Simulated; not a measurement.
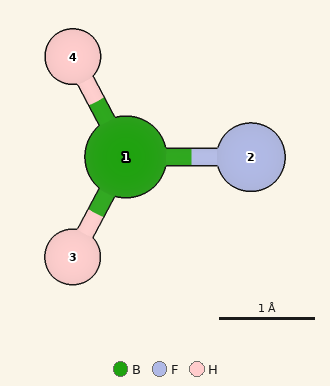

The input geometry (ball-and-stick view, seen on its broad side; atoms are numbered from 1 in the order of the input).

## Single-point calculation, with input and output: BH2F

System: BH2F.
Method: HF/def2-TZVP, RHF.

Output
```
Functional definition: HF
  name "HF"
  exchange = exact_x
  correlation = 0
938 factors; their error is unknown
mean field evaluation 1: about -3410.5816 eV, gradient 2.3e1 eV
mean field evaluation 2: about -3411.4060 eV, gradient 1.5e1 eV
mean field evaluation 4: about -3411.6901 eV, gradient 2.3e-1 eV
mean field evaluation 8: about -3411.7471 eV, gradient 2.9e-1 eV
mean field -3411.74716334 eV, -125.3793956876 hartree, gradient 1.2e-5 eV, S^2 0.000000; 0 other end points of the search recorded, 0 dependent functions left out
reference -3411.74716334 eV, -125.3793956876 hartree; 8, 8 occupied and 126, 126 virtual orbitals, 938 factors
Total energy: -3411.74716334 eV, -125.3793956876 hartree
```

This output came from the following input.

The input
```yaml
crystal:
  periodic: [false, false, false]
  atoms:
    - {symbol: B, position_ang: [0.437740, -5.590370, 2.094560]}
    - {symbol: F, position_ang: [-0.062820, -6.782470, 2.343980]}
    - {symbol: H, position_ang: [-0.253320, -4.804760, 1.512210]}
    - {symbol: H, position_ang: [1.553750, -5.364320, 2.465270]}
basis:
  gaussian:
    orbitals: def2-TZVP
    ghost_atoms: [{symbol: Ge, position_ang: [-0.570100, 0.405100, -0.263700]}, {symbol: H, position_ang: [0.783000, 0.743600, 0.509000]}, {symbol: H, position_ang: [-0.212900, -1.148700, -0.245300]}]
hamiltonian:
  xc: hf
```

Launched with:
```bash
dft run job.yaml --threads 1 --pin off --max-ram 2610MiB --events-out events.jsonl --progress --plain --runs-dir runs
```

Summary

| quantity | value |
| --- | --- |
| outcome | converged |
| total energy | −125.379396 hartree |
| basis functions | 134 |
| SCF solution under orbital rotations | stable |
| hardware | 1 thread of Intel Xeon @ 2.50GHz (Skylake/Cascade Lake), 189 GiB of memory available, shared host |
| wall time | 1.6 s |
| peak memory | 0.16 GiB |
